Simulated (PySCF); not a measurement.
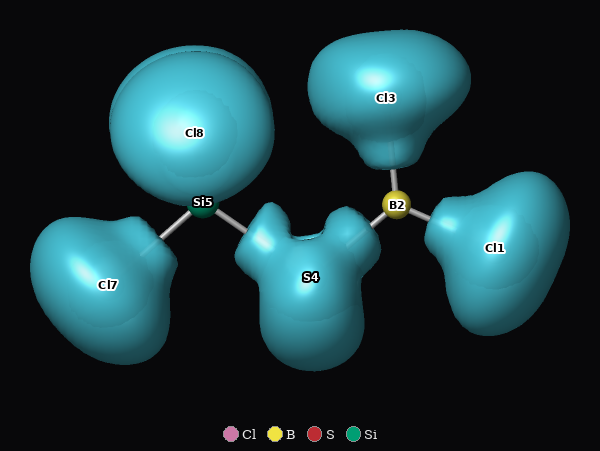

Figure. BCl5SSi. Isosurface of the electron localisation function at 0.75 (cyan), seen across its widest extent. Only the valence region is drawn (cores and ρ < 0.01 e/Å³ removed).

Geometry: PBE0-D3(BJ)/def2-SVP.

These are results of PBE0/pcSseg-1, SCF density, gas phase, non-relativistic (PySCF 2.14.0), not measurements.

```xyz
8

Cl    3.4945   -0.8539   -0.3904
B     1.9209   -0.1416   -0.1369
Cl    1.8074    1.4979    0.4516
S     0.5031   -1.1973   -0.5146
Si   -1.2159   -0.0047   -0.0691
Cl   -1.3357    1.6589   -1.2403
Cl   -2.7880   -1.2327   -0.4930
Cl   -1.3028    0.5331    1.8955
```

**Describe the localisation domains.**

At this value the surface marks out five regions on Cl in which the atom's valence shell and bonds are merged and one region on S in which the atom's valence shell and bonds are merged.

Values along some short contacts:
B–Cl (1.75 Å): the ELF peaks at about 0.90 between the atoms (a shared but strongly polarised pair). B–S (1.81 Å): the ELF peaks at about 0.95 between the atoms: localised, covalent bonding.

Timing: the PBE0/pcSseg-1 NMR shielding run behind this (8 atoms in its input) needed 31 s (wall time) on one thread of Arm Neoverse V1, with a peak memory of 1.1 GiB. The host was shared with other jobs, which can slow a run.
